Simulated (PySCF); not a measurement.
# Geometry relaxation, with input and output: SiH3Br

The run: geometry relaxation of SiH3Br, SMILES [SiH3]Br. Method and program: PBE0/pcSseg-2 tight geometry optimisation and Hessian, gas phase (PySCF 2.14.0).

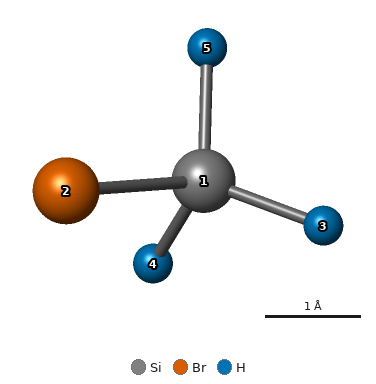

**Figure 1.** The structure as given in the input (ball-and-stick view, seen at a tilt; atoms are numbered from 1 in the order of the input).

## The input
```
{"job": {"xc": "PBE0", "basis": "pcSseg-2", "grid": 2, "temperatures": [400, 500], "kind": "geom"}, "charge": 0, "multiplicity": 1}
Si    -0.200021    -0.012042    -0.014369
Br     2.005137     0.140214    -0.007258
H     -0.685369     1.347827    -0.181787
H     -0.528793    -0.875487    -1.136496
H     -0.556467    -0.589102     1.271169
```

The first line tells a small driver script what to run in PySCF; the rest is the geometry in Å.

Run as:
```bash
OMP_NUM_THREADS=1 python <driver script> task.json out
```

## What the program printed
```
step   0  E = -77963.9258240 eV  max force = 0.71269
step   1  E = -77963.9677725 eV  max force = 0.25211
step   2  E = -77963.9713442 eV  max force = 0.03051
step   3  E = -77963.9713672 eV  max force = 0.00082
step   4  E = -77963.9713672 eV  max force = 0.00082
step   5  E = -77963.9713672 eV  max force = 0.00020
harmonic wavenumbers (cm-1): 431.5 624.9 625.2 928.6 944.6 944.9 2249.2 2263.5 2263.5
```

## Trajectory as extended XYZ (Å, eV, eV/Å), 6 frames, from step=0 to step=5
```
5
Properties=species:S:1:pos:R:3:forces:R:3 step=0 energy=-77963.92582
Si   -0.2000   -0.0120   -0.0144    0.7127   0.0506   0.0011
Br    2.0051    0.1402   -0.0073    0.3380   0.0229   0.0010
H    -0.6854    1.3478   -0.1818   -0.3781   0.3850  -0.0499
H    -0.5288   -0.8755   -1.1365   -0.3321  -0.2715  -0.3317
H    -0.5565   -0.5891    1.2712   -0.3404  -0.1870   0.3794
5
Properties=species:S:1:pos:R:3:forces:R:3 step=1 energy=-77963.96777
Si   -0.1374   -0.0076   -0.0142   -0.2521  -0.0177  -0.0008
Br    2.0733    0.1449   -0.0071   -0.0159  -0.0012  -0.0001
H    -0.7288    1.3411   -0.1814    0.0899   0.0001   0.0009
H    -0.5725   -0.8763   -1.1335    0.0887   0.0101   0.0052
H    -0.6002   -0.5906    1.2675    0.0894   0.0087  -0.0052
5
Properties=species:S:1:pos:R:3:forces:R:3 step=2 energy=-77963.97134
Si   -0.1559   -0.0089   -0.0143    0.0305   0.0021   0.0000
Br    2.0589    0.1439   -0.0071   -0.0101  -0.0009  -0.0003
H    -0.7183    1.3488   -0.1823   -0.0070   0.0047  -0.0005
H    -0.5613   -0.8797   -1.1392   -0.0067  -0.0035  -0.0040
H    -0.5890   -0.5927    1.2740   -0.0067  -0.0024   0.0048
5
Properties=species:S:1:pos:R:3:forces:R:3 step=3 energy=-77963.97137
Si   -0.1545   -0.0088   -0.0143    0.0008   0.0001   0.0001
Br    2.0593    0.1439   -0.0071   -0.0001  -0.0002  -0.0002
H    -0.7188    1.3486   -0.1822   -0.0002   0.0006   0.0000
H    -0.5619   -0.8797   -1.1390   -0.0004  -0.0003  -0.0004
H    -0.5896   -0.5926    1.2738   -0.0002  -0.0002   0.0006
5
Properties=species:S:1:pos:R:3:forces:R:3 step=4 energy=-77963.97137
Si   -0.1545   -0.0088   -0.0143    0.0008   0.0001   0.0001
Br    2.0593    0.1439   -0.0071   -0.0001  -0.0002  -0.0002
H    -0.7188    1.3486   -0.1822   -0.0002   0.0006   0.0000
H    -0.5619   -0.8797   -1.1390   -0.0004  -0.0003  -0.0004
H    -0.5896   -0.5926    1.2738   -0.0002  -0.0002   0.0006
5
Properties=species:S:1:pos:R:3:forces:R:3 step=5 energy=-77963.97137
Si   -0.1545   -0.0088   -0.0143    0.0000   0.0000   0.0000
Br    2.0593    0.1439   -0.0071    0.0000  -0.0002  -0.0002
H    -0.7188    1.3486   -0.1822    0.0001   0.0001   0.0001
H    -0.5619   -0.8797   -1.1390   -0.0002   0.0001   0.0001
H    -0.5896   -0.5926    1.2738    0.0001   0.0001   0.0001
```

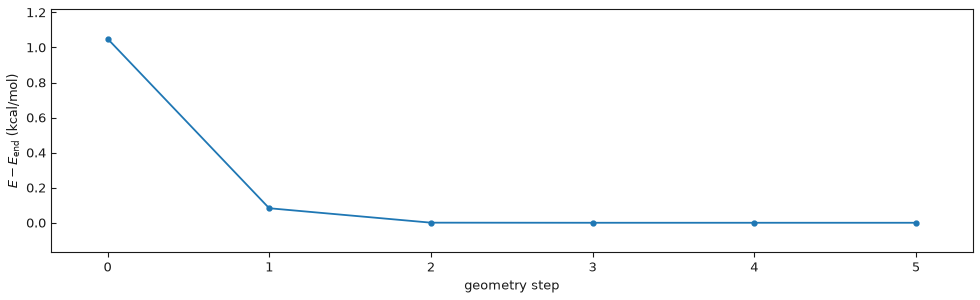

**Figure 2.** Progress of the relaxation, step by step (steps are counted from 0).

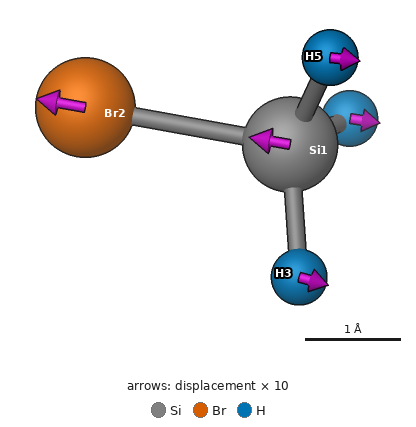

**Figure 3.** The starting structure with the displacements as pink arrows, magnified 10 times (ball-and-stick view, seen at a tilt). The two geometries are laid on each other by the best rigid fit. The atom that moves furthest after the best rigid fit is Br2 (0.054 Å). Largest moves by element: Br 0.054 Å, Si 0.046 Å, H 0.033 Å. Among the contacts that change: Si1–H3 1.454 → 1.480 Å, Si1–Br2 2.210 → 2.219 Å. Among the angles that change: Br2–Si1–H3 105.6° → 108.5°, H3–Si1–H4 113.0° → 110.4°. The energy falls by 1.05 kcal/mol in 5 geometry steps. Largest force component: 0.71 eV/Å at the start, 0.0002 eV/Å at the end. (Atoms are counted from 1 in the order of the input.)

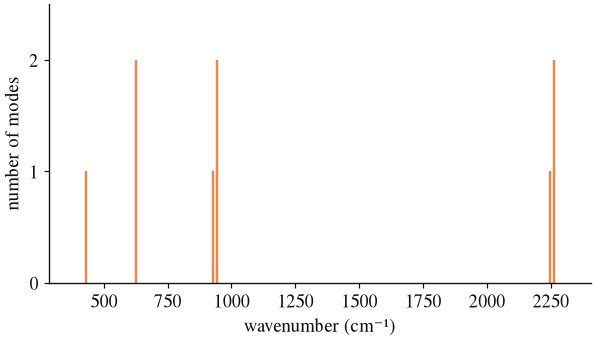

**Figure 4.** Harmonic vibrational wavenumbers from the force constants; neighbouring modes closer than 8 cm⁻¹ are counted in one stick. 9 modes from 432 to 2264 cm⁻¹, none imaginary.

## Key numbers

```tsv
quantity	value
outcome	converged
wavenumbers, lowest and highest	432 and 2264 cm⁻¹
hardware	1 CPU thread, shared host
wall time	1.8 min
peak memory	0.74 GiB
```

Hardware: one thread of AMD EPYC 9R45. The machine was shared with other jobs.
